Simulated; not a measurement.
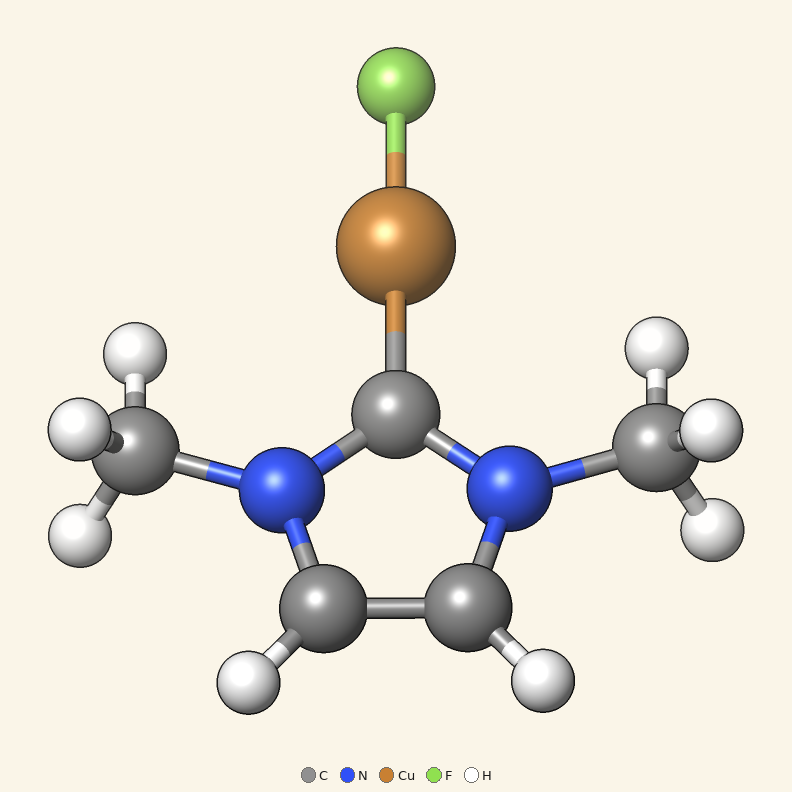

The picture shows the input geometry.

The calculation was set up as follows.

```yaml
crystal:
  periodic: [false, false, false]
  atoms:
    - {symbol: C, position_ang: [2.104425, -0.874549, -0.879492]}
    - {symbol: N, position_ang: [0.732432, -0.461646, -0.698242]}
    - {symbol: C, position_ang: [-0.250786, -0.588481, -1.649068]}
    - {symbol: C, position_ang: [-1.379624, -0.087775, -1.103295]}
    - {symbol: N, position_ang: [-1.049499, 0.329582, 0.163074]}
    - {symbol: C, position_ang: [-1.976183, 0.928189, 1.095077]}
    - {symbol: C, position_ang: [0.256438, 0.105858, 0.432995]}
    - {symbol: Cu, position_ang: [1.185571, 0.491152, 2.002350]}
    - {symbol: F, position_ang: [2.068900, 0.857487, 3.495426]}
    - {symbol: H, position_ang: [2.567488, -0.313045, -1.692636]}
    - {symbol: H, position_ang: [2.153890, -1.941810, -1.101155]}
    - {symbol: H, position_ang: [2.642252, -0.674593, 0.045820]}
    - {symbol: H, position_ang: [-0.069705, -1.017431, -2.619981]}
    - {symbol: H, position_ang: [-2.374229, 0.003849, -1.505577]}
    - {symbol: H, position_ang: [-2.781721, 0.231295, 1.332382]}
    - {symbol: H, position_ang: [-2.399039, 1.842809, 0.676339]}
    - {symbol: H, position_ang: [-1.430609, 1.169128, 2.005983]}
basis:
  gaussian: {orbitals: def2-SVP}
hamiltonian: {xc: {name: PBE}, dispersion: d4}
md: {timestep: 2 fs, n_steps: 50, ensemble: nvt_nose_hoover, temperature: 700, initial_velocities: maxwell_boltzmann, seed: 286}
```

It was started with:

```sh
dft run in.yaml --threads 4 --pin off --events-out ev --progress --plain --max-ram 66560MiB --backend cuda --devices 0, --max-vram 37GiB
```

What the program printed (its end):

```
mean field -55618.47965188 eV, -2043.9414276471 hartree, gradient 1.8e-5 eV, S^2 0.000000; 1 other end points of the search recorded, 0 dependent functions left out
the calculation of the forces begins
reference -55618.47972122 eV, -2043.9414301954 hartree; 45, 45 occupied and 138, 138 virtual orbitals, 2130 factors
md step    50: t =   100.00 fs  T =   257.2 K  F+E_penalty+E_count = -55618.96934220 eV  E_kin = 0.498604 eV  conserved = -55618.80583009 eV  (58 SCF iters, 5 dispersion substeps)
Total energy: -55618.96941154 eV, -2043.9594259826 hartree
Atom 0 at     2.093479    -0.831818    -0.951073 Å, force    -0.440765    -0.505349    -1.640530 eV/Å
Atom 1 at     0.719873    -0.406200    -0.732728 Å, force     1.511799     0.018831     0.686128 eV/Å
Atom 2 at    -0.290346    -0.635934    -1.611693 Å, force     1.314277    -1.522857    -1.835916 eV/Å
Atom 3 at    -1.423713    -0.337912    -0.964437 Å, force    -3.145877     0.486368    -1.860819 eV/Å
Atom 4 at    -1.021505     0.294568     0.184735 Å, force    -2.567435    -1.596134     1.872156 eV/Å
Atom 5 at    -1.850383     0.998359     1.098999 Å, force    -2.635998     2.832050     0.034202 eV/Å
Atom 6 at     0.268150     0.196590     0.459343 Å, force     2.360887    -1.071708    -2.190952 eV/Å
Atom 7 at     1.237359     0.562900     1.951047 Å, force    -0.180425    -0.067411     0.697607 eV/Å
Atom 8 at     1.846014     0.643428     3.606932 Å, force     0.195958     0.126352    -0.096032 eV/Å
Atom 9 at     2.555290    -0.062895    -1.655212 Å, force    -0.033299    -1.228899     0.073208 eV/Å
Atom 10 at     2.160535    -1.989810    -1.234759 Å, force    -0.005228     2.300826     0.197315 eV/Å
Atom 11 at     2.576600    -0.663443    -0.018123 Å, force     0.884088    -0.021575     1.449423 eV/Å
Atom 12 at    -0.102940    -1.024968    -2.656281 Å, force    -0.258015     0.152245     1.116652 eV/Å
Atom 13 at    -2.470717    -0.490985    -1.456599 Å, force     1.514218     0.739845     1.452581 eV/Å
Atom 14 at    -2.960977     0.659515     1.436395 Å, force     2.413308    -0.059059    -1.049482 eV/Å
Atom 15 at    -1.970480     1.926105     0.407388 Å, force    -0.667773    -0.273794     1.763667 eV/Å
Atom 16 at    -1.268798     1.293681     2.021499 Å, force    -0.259720    -0.309733    -0.669208 eV/Å
Dipole moment:    -0.783200    -0.269946    -1.531805 e Å
```

Self-consistency was reached.

Time and hardware: the calculation behind this (17 atoms in its input) took 2.2 min on one NVIDIA H100 GPU, with 4 threads of AMD EPYC 7R13. The host and GPU were shared with other jobs. The program was a development build.
